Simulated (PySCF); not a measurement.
**C6H13NSi: density, localisation and related maps**

Input

```
{"job": {"kind": "nmr", "xc": "PBE0", "basis": "pcSseg-1"}, "charge": 0, "multiplicity": 1}
C      3.352794     0.427137     0.271969
C      2.148968    -0.114989    -0.424700
C      0.899027     0.082951    -0.040956
C     -0.308388    -0.455388    -0.751970
C     -1.160996    -1.337761     0.170912
C     -2.020869    -0.436758     1.056316
Si    -2.392906     1.063881    -0.050409
N     -1.192747     0.612866    -1.189991
H      3.901772     1.095607    -0.391602
H      4.025530    -0.384010     0.549963
H      3.071760     0.974670     1.168255
H      2.353356    -0.715076    -1.303662
H      0.679734     0.688954     0.828113
H      0.020171    -1.032036    -1.627733
H     -0.523930    -2.005299     0.754015
H     -1.813881    -1.947987    -0.455214
H     -2.904616    -0.969735     1.399988
H     -1.466696    -0.139718     1.946469
H     -2.184522     2.333271     0.661333
H     -3.707237     1.048140    -0.697746
H     -0.785244     1.228223    -1.873820
```

Run with:

```sh
OMP_NUM_THREADS=1 python probes_run.py task.json out
```

Geometry: GFN2-xTB.

Level of theory: PBE0/pcSseg-1, SCF density, gas phase, non-relativistic (PySCF 2.14.0).

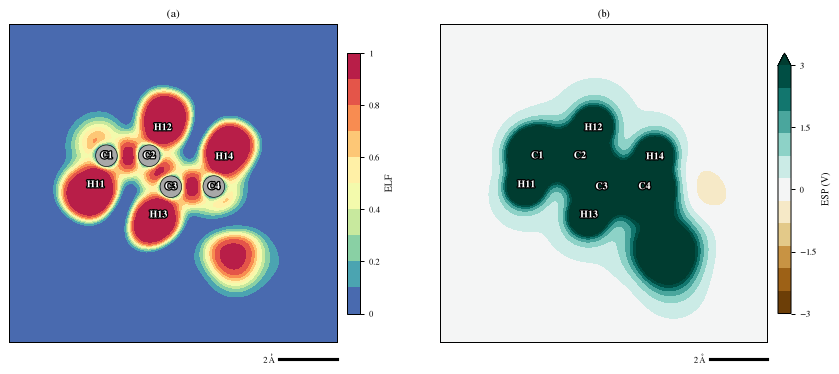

Figure 1. (a) ELF; (b) electrostatic potential on the plane of atoms C2, C3 and H13. Grey discs cover the atomic cores in the ELF map.

### Interpret the plot.

The section cuts through C and H sites. C–C (1.32 Å): the ELF peaks at about 0.95 between the atoms; a multiple bond. C–C (1.49 Å): the ELF peaks at about 0.95 between the atoms: a shared electron pair. C–H (1.08 Å): the ELF climbs to about 1 towards the hydrogen, as it does in any bond to H (a covalent bond by its length). In this plane, outside the dense part of the molecule, the potential is most negative (−0.4 V) near H16, which lies off the plane.

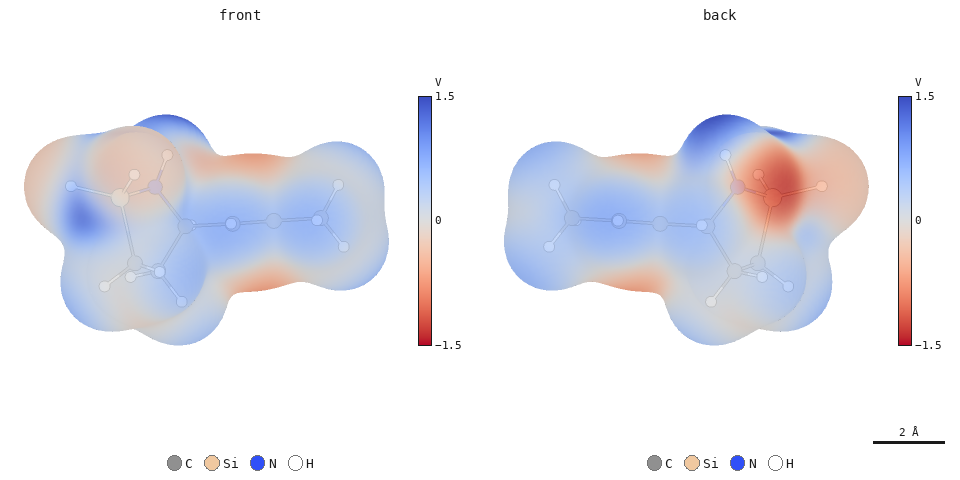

Figure 2. The molecular electrostatic potential painted on the density surface at 0.002 e/bohr³, seen from the front and from behind; red is negative and blue positive.

### Which sites attract a positive test charge, and which a negative one?

A positive charge is drawn to the negative regions and a negative charge to the positive ones. The most negative region (about −1.2 V) lies over N8, the most positive (about +1.3 V) over Si7 and H21. N8 is a likely acceptor of a hydrogen bond.

Time and hardware: the PBE0/pcSseg-1 NMR shielding run behind this (21 atoms in its input) took 83 s (wall time) on one thread of Arm Neoverse N1, with a peak memory of 0.93 GiB. The host was shared, so the time is rough.
